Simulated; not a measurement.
# Relaxation around a Te vacancy in CdTe

A Te vacancy in CdTe, a crystal with space group F4̄3m: charge state +2, in a supercell of 23 atoms. The atoms were relaxed with r²SCAN.

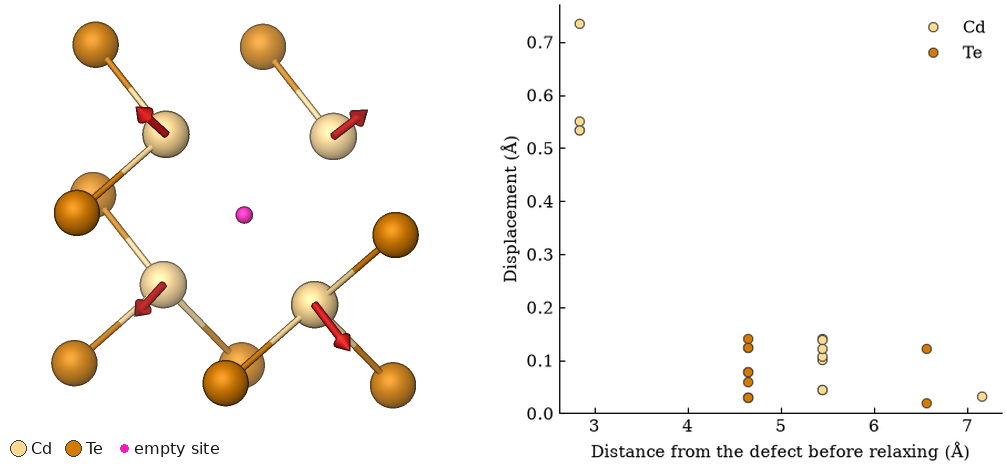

Left: the surroundings of the defect before relaxing, with arrows 2 times as long as the displacements. Right: how far each atom moves.

The nearest neighbours of the empty site are four Cd. Their distance from it grows from 2.84 to 3.43 Å on average. They don't all do so alike: afterwards they lie between 3.37 and 3.58 Å away. The largest displacement is 0.73 Å; beyond 4.6 Å, half the shortest distance between a defect and its periodic image, no atom moves by more than 0.15 Å.

Run time: 5.8 min on 4 threads of Arm Neoverse V2, shared host (relaxation of atoms, r2SCAN, Cd12Te11, 23 atoms, charge +2, k-mesh 2×2×2, cutoff 500 eV).
